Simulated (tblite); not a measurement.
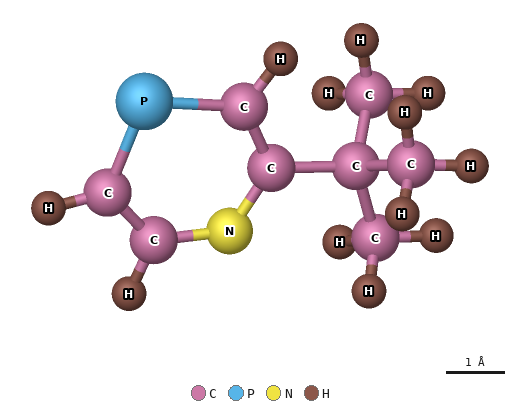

C₈H₁₂NP, before the relaxation. The picture is a ball-and-stick view, seen at a tilt.

The calculation used GFN2-xTB geometry optimisation, gas phase (tblite).

```xyz
22

C    -1.1168    1.6865   -0.1668
C    -0.9223    0.2425    0.3165
C    -1.2600    0.1987    1.8302
C    -1.8931   -0.6546   -0.4674
C     0.5369   -0.2391    0.1166
C     0.8836   -1.5344    0.5011
P     2.5807   -2.2357    0.3056
C     3.3940   -0.7789   -0.4568
C     2.6900    0.3814   -0.7101
N     1.3735    0.6729   -0.4599
H    -0.4784    2.3905    0.3669
H    -2.1636    2.0131   -0.0059
H    -0.9184    1.7863   -1.2274
H    -2.2755    0.5879    2.0017
H    -1.2412   -0.8053    2.2368
H    -0.5734    0.8139    2.4234
H    -1.6431   -0.6731   -1.5234
H    -2.9256   -0.3112   -0.3604
H    -1.8761   -1.6951   -0.0977
H     0.1656   -2.1968    0.9598
H     4.4349   -0.8499   -0.7156
H     3.2179    1.2197   -1.1701
```

Where does the relaxation end?

The energy falls by 0.490 eV in 25 geometry steps. The atom that moves furthest after the best rigid fit is C8 (0.13 Å). By element the largest moves are C 0.13 Å, H 0.13 Å, P 0.12 Å, N 0.04 Å. Some distances before and after: C6–P7 1.847 → 1.731 Å, P7–C8 1.834 → 1.735 Å, C9–N10 1.371 → 1.319 Å, C5–N10 1.365 → 1.325 Å. Bond angles that change, for instance: C5–C6–H20 121.4° → 118.8°, C8–C9–N10 129.4° → 127.2°, H11–C1–H12 107.0° → 109.0°. Cost: 0.24 s on 1 thread of Arm Neoverse V1 (shared host).

The structure at the end:

```xyz
22

C    -1.0862    1.6802   -0.1714
C    -0.9110    0.2439    0.3241
C    -1.2406    0.1874    1.8211
C    -1.8607   -0.6737   -0.4562
C     0.5241   -0.2140    0.1063
C     0.9043   -1.4939    0.4869
P     2.4933   -2.1546    0.3045
C     3.2648   -0.7825   -0.4246
C     2.6028    0.3982   -0.6908
N     1.3352    0.6741   -0.4501
H    -0.4180    2.3489    0.3629
H    -2.1123    2.0047   -0.0141
H    -0.8526    1.7467   -1.2297
H    -2.2463    0.5644    1.9923
H    -1.1896   -0.8290    2.2040
H    -0.5417    0.8016    2.3848
H    -1.6035   -0.6722   -1.5133
H    -2.8844   -0.3220   -0.3504
H    -1.8152   -1.6978   -0.0942
H     0.1650   -2.1453    0.9342
H     4.3133   -0.8636   -0.6795
H     3.1492    1.2179   -1.1498
```

The end point in the same view:

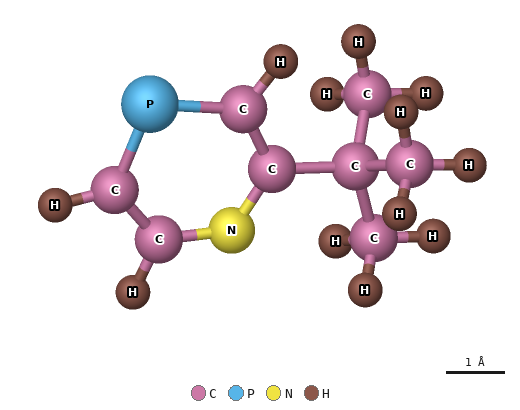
